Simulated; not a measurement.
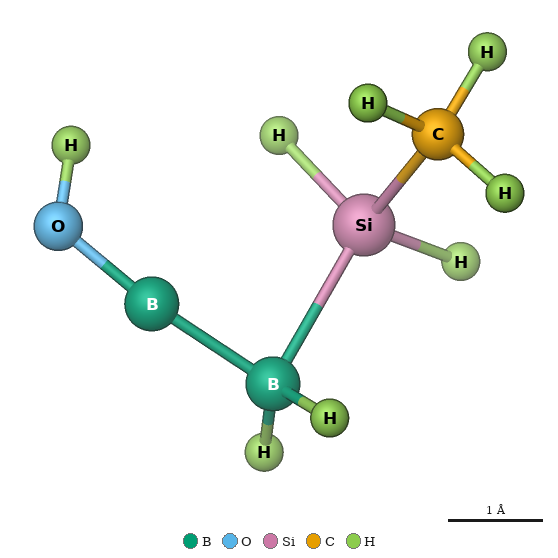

Depth is shown by fading: the farther an atom, the more it takes the colour of the background. The computed structure is the end point of a PBE0-D4/def2-TZVP optimisation. No frequency run is at hand to confirm it as a minimum. Masses are those of the most abundant isotopes; constants are for the rigid equilibrium geometry.

> What kind of rotor is it, and what are its rotational constants in cm⁻¹?

An asymmetric top (C1): A = 0.199, B = 0.0752, C = 0.0657 cm⁻¹. Ray's parameter κ is −0.86, close to the prolate limit.

Timing: the PBE0-D4/def2-TZVP relaxation behind this (13 atoms in its input) needed 32 s of wall time on 4 threads of Intel Xeon Platinum 8259CL. The host was shared, so the time is rough. The program was a development build.
